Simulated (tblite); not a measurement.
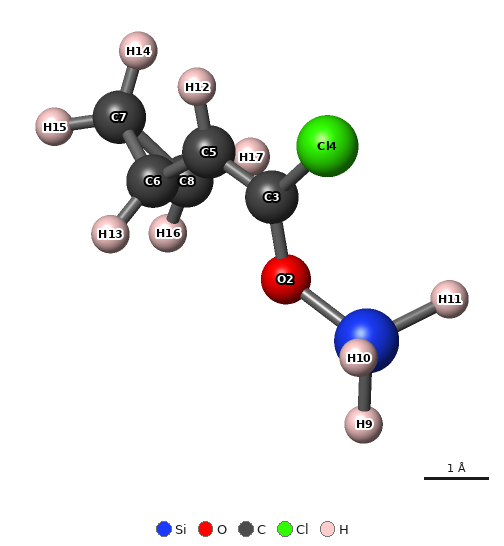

**Figure 1.** The input geometry (ball-and-stick view, seen at a tilt; atoms are numbered from 1 in the order of the input). Bond lengths as drawn: C–C 1.35 to 1.51 Å, C–Cl 1.74 Å, C–H 1.08 to 1.10 Å, C–O 1.37 Å, H–Si 1.48 to 1.49 Å and O–Si 1.67 Å.

# Geometry relaxation, with input and output: C$_{5}$H$_{9}$ClOSi (part 1 of 3)

C$_{5}$H$_{9}$ClOSi, computed with GFN2-xTB geometry optimisation, gas phase (tblite 0.8.0).

It belongs to a series of runs on one base structure; here: Br replaced by Cl.

## The input
```
{"job": {"kind": "relax", "xc": "GFN2-xTB", "basis": "xTB"}, "charge": 0, "multiplicity": 1}
Si     2.745200    -0.737600     1.431900
O      1.341900    -0.096700     0.787100
C      1.211400     0.335800    -0.507000
Cl     2.516400     0.474100    -1.655500
C     -0.018000     0.713500    -0.929800
C     -1.258800     0.704500    -0.148900
C     -2.567100     0.480300    -0.850900
C     -1.985600    -0.591500     0.033600
H      2.498100    -1.146300     2.840500
H      3.816700     0.278900     1.427000
H      3.154800    -1.935400     0.662200
H     -0.119600     1.074000    -1.957200
H     -1.261900     1.396000     0.703600
H     -2.572400     0.302000    -1.919800
H     -3.438000     1.026200    -0.481400
H     -2.467200    -0.780000     0.999700
H     -1.602900    -1.485700    -0.445000
```

The first line tells a small driver script what to run in tblite; the rest is the geometry in Å.

Machine: 1 CPU thread, shared host.

Command:
```bash
OMP_NUM_THREADS=1 python <driver script> task.json out
```

## The program's output
```
step      E/eV     max force
  0    -697.95199    2.159
  1    -698.06626    1.173
  2    -698.13076    0.696
  3    -698.16626    0.499
  4    -698.18400    0.403
  5    -698.19738    0.363
  6    -698.21285    0.371
  7    -698.22858    0.423
  8    -698.24076    0.269
  9    -698.24865    0.210
 10    -698.25420    0.204
 11    -698.25816    0.178
 12    -698.26077    0.132
 13    -698.26226    0.091
 14    -698.26328    0.082
 15    -698.26418    0.083
 16    -698.26497    0.080
 17    -698.26556    0.060
 18    -698.26592    0.042
 19    -698.26615    0.044
 20    -698.26636    0.033
 21    -698.26658    0.040
 22    -698.26682    0.041
 23    -698.26709    0.041
 24    -698.26747    0.050
 25    -698.26806    0.078
 26    -698.26889    0.091
 27    -698.26978    0.085
 28    -698.27050    0.059
 29    -698.27110    0.067
 30    -698.27181    0.089
 31    -698.27272    0.100
 32    -698.27350    0.078
 33    -698.27396    0.053
 34    -698.27429    0.048
 35    -698.27472    0.063
 36    -698.27537    0.080
 37    -698.27628    0.090
 38    -698.27737    0.089
 39    -698.27849    0.081
 40    -698.27945    0.062
 41    -698.28015    0.052
 42    -698.28063    0.036
 43    -698.28090    0.032
 44    -698.28106    0.029
 45    -698.28124    0.043
 46    -698.28153    0.056
 47    -698.28192    0.054
 48    -698.28230    0.039
 49    -698.28258    0.040
 50    -698.28283    0.040
 51    -698.28321    0.053
 52    -698.28381    0.085
 53    -698.28458    0.088
 54    -698.28558    0.084
 55    -698.28688    0.075
 56    -698.28836    0.073
 57    -698.29013    0.094
 58    -698.29185    0.091
 59    -698.29292    0.093
 60    -698.29340    0.114
 61    -698.29452    0.089
 62    -698.29584    0.083
 63    -698.29772    0.091
 64    -698.29964    0.107
 65    -698.30181    0.116
 66    -698.30453    0.147
 67    -698.30840    0.161
 68    -698.31310    0.169
 69    -698.29804    0.642
 70    -698.31957    0.163
 71    -698.32236    0.124
 72    -698.32951    0.229
 73    -698.33256    0.150
 74    -698.33744    0.160
 75    -698.34402    0.160
 76    -698.34775    0.180
 77    -698.35012    0.112
 78    -698.35223    0.109
 79    -698.35375    0.103
 80    -698.35499    0.091
 81    -698.35656    0.118
 82    -698.35816    0.095
 83    -698.35912    0.095
 84    -698.35992    0.073
 85    -698.36071    0.064
 86    -698.36145    0.053
 87    -698.36217    0.095
 88    -698.36290    0.063
 89    -698.36384    0.073
 90    -698.36486    0.063
 91    -698.36555    0.069
 92    -698.36630    0.075
 93    -698.36722    0.069
 94    -698.36807    0.062
 95    -698.36874    0.059
 96    -698.36925    0.059
 97    -698.36966    0.094
 98    -698.37020    0.072
 99    -698.37095    0.081
100    -698.37164    0.069
101    -698.37225    0.050
102    -698.37275    0.036
103    -698.37303    0.040
104    -698.37318    0.039
105    -698.37331    0.033
106    -698.37348    0.035
107    -698.37367    0.039
108    -698.37386    0.037
109    -698.37402    0.035
110    -698.37417    0.038
111    -698.37431    0.029
112    -698.37444    0.025
113    -698.37457    0.030
114    -698.37467    0.020
115    -698.37475    0.021
116    -698.37484    0.020
117    -698.37496    0.029
118    -698.37510    0.034
119    -698.37524    0.025
120    -698.37533    0.023
121    -698.37542    0.025
122    -698.37554    0.030
123    -698.37569    0.030
124    -698.37586    0.025
125    -698.37598    0.024
126    -698.37607    0.027
127    -698.37616    0.026
128    -698.37627    0.026
129    -698.37639    0.026
130    -698.37648    0.020
131    -698.37655    0.019
132    -698.37662    0.019
133    -698.37670    0.024
134    -698.37680    0.026
135    -698.37692    0.027
136    -698.37707    0.028
137    -698.37726    0.033
138    -698.37751    0.043
139    -698.37782    0.057
140    -698.37814    0.041
141    -698.37845    0.043
142    -698.37869    0.034
143    -698.37891    0.035
144    -698.37914    0.040
145    -698.37943    0.047
146    -698.37965    0.044
147    -698.37980    0.024
148    -698.37990    0.021
149    -698.37997    0.023
150    -698.38003    0.027
151    -698.38008    0.017
152    -698.38011    0.014
153    -698.38014    0.013
154    -698.38018    0.016
155    -698.38021    0.018
156    -698.38025    0.018
157    -698.38031    0.022
158    -698.38038    0.021
159    -698.38044    0.020
160    -698.38051    0.020
161    -698.38056    0.016
162    -698.38062    0.018
163    -698.38067    0.020
164    -698.38072    0.014
165    -698.38076    0.012
166    -698.38079    0.012
167    -698.38080    0.008
```

## Trajectory as extended XYZ (Å, eV, eV/Å), 28 of the 168 frames kept, from step=0 to step=167
```
17
Properties=species:S:1:pos:R:3:forces:R:3 step=0 energy=-697.95199
Si    2.7452   -0.7376    1.4319    0.1170  -0.1460   0.2010
O     1.3419   -0.0967    0.7871    1.3630  -0.0020  -1.1820
C     1.2114    0.3358   -0.5070   -2.0130   0.2510   0.7380
Cl    2.5164    0.4741   -1.6555    0.0240  -0.2810   0.7690
C    -0.0180    0.7135   -0.9298    1.2570   0.0950  -0.6870
C    -1.2588    0.7045   -0.1489   -0.1150   0.1640   0.4600
C    -2.5671    0.4803   -0.8509   -0.1480  -0.0100   0.3390
C    -1.9856   -0.5915    0.0336   -0.5940  -0.1940   0.3370
H     2.4981   -1.1463    2.8405   -0.3020   0.2940  -0.6110
H     3.8167    0.2789    1.4270   -0.2510  -0.1370  -0.1090
H     3.1548   -1.9354    0.6622   -0.1460   0.3300   0.0760
H    -0.1196    1.0740   -1.9572    0.1730  -0.1910   0.3040
H    -1.2619    1.3960    0.7036    0.0090  -0.3040  -0.2620
H    -2.5724    0.3020   -1.9198    0.0550   0.1040   0.1720
H    -3.4380    1.0262   -0.4814    0.3120  -0.2010  -0.2090
H    -2.4672   -0.7800    0.9997    0.2270   0.0340  -0.4540
H    -1.6029   -1.4857   -0.4450    0.0310   0.1940   0.1170
17
Properties=species:S:1:pos:R:3:forces:R:3 step=6 energy=-698.21285
Si    2.7894   -0.7456    1.4181   -0.1420   0.0520  -0.0650
O     1.4328   -0.1055    0.7338   -0.2210   0.0450   0.0350
C     1.1642    0.3482   -0.4886   -0.1680  -0.0900   0.3180
Cl    2.5234    0.4352   -1.5505    0.2980  -0.0030  -0.1630
C    -0.0295    0.7286   -0.9419    0.2620  -0.0340  -0.1260
C    -1.2720    0.7007   -0.1402    0.1140   0.0220   0.0060
C    -2.5760    0.4768   -0.8352   -0.0140  -0.0510   0.0890
C    -2.0062   -0.5982    0.0415   -0.0840   0.0280   0.0070
H     2.4169   -1.1034    2.7825   -0.2460   0.1280  -0.1610
H     3.8138    0.2818    1.4126    0.1980   0.0990  -0.0370
H     3.1523   -1.9252    0.6525    0.1220  -0.1220  -0.1080
H    -0.0930    1.0662   -1.9706   -0.0170  -0.0570   0.1710
H    -1.2595    1.3772    0.7046   -0.0310   0.0010   0.0850
H    -2.5588    0.3149   -1.9010    0.0050   0.0140  -0.0400
H    -3.4374    1.0244   -0.4891   -0.0670  -0.0030   0.0090
H    -2.4706   -0.7891    0.9975    0.0040  -0.0270  -0.0410
H    -1.5969   -1.4751   -0.4358   -0.0110  -0.0010   0.0220
17
Properties=species:S:1:pos:R:3:forces:R:3 step=12 energy=-698.26077
Si    2.7982   -0.7344    1.3820   -0.0110   0.0010   0.0230
O     1.4115   -0.1079    0.7551   -0.0200   0.0220  -0.0420
C     1.1685    0.3380   -0.4650    0.0450   0.0190  -0.0820
Cl    2.5716    0.4119   -1.5127   -0.1130  -0.0050   0.0680
C    -0.0149    0.7203   -0.9341    0.0070  -0.0060  -0.0090
C    -1.2645    0.6971   -0.1320   -0.0060   0.0040   0.0220
C    -2.5751    0.4805   -0.8253    0.0200   0.0040  -0.0160
C    -2.0118   -0.5972    0.0442    0.0400  -0.0290   0.0200
H     2.2999   -1.0434    2.7082   -0.0630   0.0020   0.0610
H     3.8465    0.2844    1.3898    0.0020  -0.0490  -0.0450
H     3.1832   -1.9271    0.6290    0.0400   0.0580  -0.0140
H    -0.0808    1.0544   -1.9582   -0.0010  -0.0120   0.0160
H    -1.2601    1.3636    0.7215    0.0420   0.0150   0.0350
H    -2.5545    0.3251   -1.8918    0.0080  -0.0080  -0.0670
H    -3.4472    1.0191   -0.4880    0.0250   0.0310   0.0500
H    -2.4763   -0.7992    0.9957   -0.0230   0.0220   0.0410
H    -1.6013   -1.4733   -0.4285    0.0080  -0.0710  -0.0620
17
Properties=species:S:1:pos:R:3:forces:R:3 step=19 energy=-698.26615
Si    2.7867   -0.7325    1.3893    0.0040   0.0030   0.0020
O     1.4050   -0.1044    0.7541    0.0030   0.0060  -0.0090
C     1.1671    0.3391   -0.4681    0.0330   0.0030  -0.0290
Cl    2.5652    0.4104   -1.5102   -0.0160   0.0010   0.0020
C    -0.0164    0.7193   -0.9359    0.0180  -0.0080  -0.0140
C    -1.2598    0.6929   -0.1277    0.0110  -0.0050  -0.0120
C    -2.5684    0.4791   -0.8240   -0.0030   0.0250   0.0100
C    -2.0070   -0.6029    0.0434    0.0020   0.0010   0.0030
H     2.2672   -1.0333    2.7124   -0.0070   0.0070  -0.0070
H     3.8509    0.2695    1.3743   -0.0180  -0.0030   0.0170
H     3.1991   -1.9080    0.6237   -0.0140   0.0070   0.0180
H    -0.0845    1.0517   -1.9594   -0.0120  -0.0010  -0.0110
H    -1.2472    1.3586    0.7282    0.0060  -0.0300  -0.0020
H    -2.5506    0.3282   -1.8932    0.0080   0.0130   0.0110
H    -3.4329    1.0226   -0.4766   -0.0210   0.0130   0.0100
H    -2.4765   -0.7963    0.9952    0.0030  -0.0240   0.0070
H    -1.6050   -1.4820   -0.4354    0.0030  -0.0060   0.0030
17
Properties=species:S:1:pos:R:3:forces:R:3 step=25 energy=-698.26806
Si    2.7753   -0.7274    1.3951    0.0450  -0.0020  -0.0140
O     1.4053   -0.0965    0.7428   -0.0040  -0.0010   0.0220
C     1.1729    0.3414   -0.4822   -0.0200  -0.0010  -0.0150
Cl    2.5682    0.4109   -1.5206    0.0370   0.0040  -0.0290
C    -0.0135    0.7140   -0.9483   -0.0590   0.0090   0.0240
C    -1.2505    0.6847   -0.1284   -0.0320  -0.0050   0.0270
C    -2.5672    0.4867   -0.8141    0.0150  -0.0330   0.0010
C    -2.0055   -0.6074    0.0419   -0.0050  -0.0060  -0.0210
H     2.2433   -1.0236    2.7140   -0.0080   0.0070  -0.0090
H     3.8453    0.2681    1.3825   -0.0150   0.0110   0.0270
H     3.1969   -1.9016    0.6328   -0.0210  -0.0100   0.0210
H    -0.0931    1.0474   -1.9703    0.0050  -0.0120  -0.0180
H    -1.2292    1.3370    0.7365    0.0340   0.0140   0.0110
H    -2.5460    0.3428   -1.8849   -0.0370   0.0130   0.0300
H    -3.4318    1.0328   -0.4630    0.0700  -0.0340  -0.0030
H    -2.4693   -0.8094    0.9962    0.0250   0.0260  -0.0260
H    -1.6082   -1.4880   -0.4399   -0.0280   0.0230  -0.0280
17
Properties=species:S:1:pos:R:3:forces:R:3 step=31 energy=-698.27272
Si    2.7573   -0.7120    1.4048   -0.0560   0.0130   0.0070
O     1.4104   -0.0746    0.7142    0.0210   0.0050  -0.0330
C     1.1807    0.3447   -0.5199   -0.0130   0.0030   0.0520
Cl    2.5790    0.4151   -1.5571   -0.0280  -0.0040   0.0100
C    -0.0154    0.7026   -0.9746    0.0520  -0.0180  -0.0210
C    -1.2291    0.6643   -0.1224    0.0430   0.0000  -0.0270
C    -2.5580    0.4967   -0.7877   -0.0150   0.0400   0.0010
C    -1.9983   -0.6227    0.0304    0.0270   0.0060   0.0010
H     2.1816   -0.9933    2.7085    0.0000   0.0010   0.0120
H     3.8266    0.2801    1.4257    0.0360   0.0250   0.0000
H     3.1772   -1.9006    0.6691    0.0200  -0.0260  -0.0100
H    -0.1180    1.0232   -2.0000    0.0050  -0.0280   0.0360
H    -1.1665    1.2881    0.7622   -0.0230   0.0010  -0.0260
H    -2.5572    0.3836   -1.8602   -0.0130  -0.0180  -0.0450
H    -3.4061    1.0462   -0.4155   -0.0590   0.0300   0.0750
H    -2.4419   -0.8311    0.9916   -0.0050  -0.0140  -0.0010
H    -1.6293   -1.4982   -0.4790    0.0070  -0.0140  -0.0300
17
Properties=species:S:1:pos:R:3:forces:R:3 step=37 energy=-698.27628
Si    2.7409   -0.6982    1.4191    0.0550  -0.0130   0.0230
O     1.4206   -0.0544    0.6930   -0.0040   0.0100   0.0600
C     1.1900    0.3500   -0.5428    0.0330  -0.0360  -0.0270
Cl    2.5825    0.4156   -1.5871   -0.0010  -0.0050   0.0160
C    -0.0115    0.6841   -0.9975    0.0100   0.0310  -0.0080
C    -1.2102    0.6481   -0.1292   -0.0300   0.0170  -0.0040
C    -2.5587    0.5162   -0.7638   -0.0130  -0.0470   0.0120
C    -1.9901   -0.6318    0.0115   -0.0380  -0.0190   0.0020
H     2.1303   -0.9668    2.7117    0.0190   0.0080  -0.0180
H     3.8188    0.2902    1.4608   -0.0160  -0.0360  -0.0080
H     3.1694   -1.9001    0.7026    0.0050   0.0380   0.0210
H    -0.1291    0.9890   -2.0225    0.0070   0.0010  -0.0710
H    -1.1237    1.2504    0.7669   -0.0010   0.0140   0.0140
H    -2.5848    0.4176   -1.8396   -0.0600   0.0540   0.0390
H    -3.3914    1.0618   -0.3437    0.0430  -0.0160  -0.0440
H    -2.4128   -0.8579    0.9775   -0.0100  -0.0230   0.0220
H    -1.6472   -1.5018   -0.5267    0.0030   0.0230  -0.0300
```

The GFN2-xTB geometry optimisation behind this (17 atoms in its input) took 2.3 s (wall time) on one thread of Arm Neoverse N1, with a peak memory of 0.18 GiB. The machine was shared, so the time is rough.
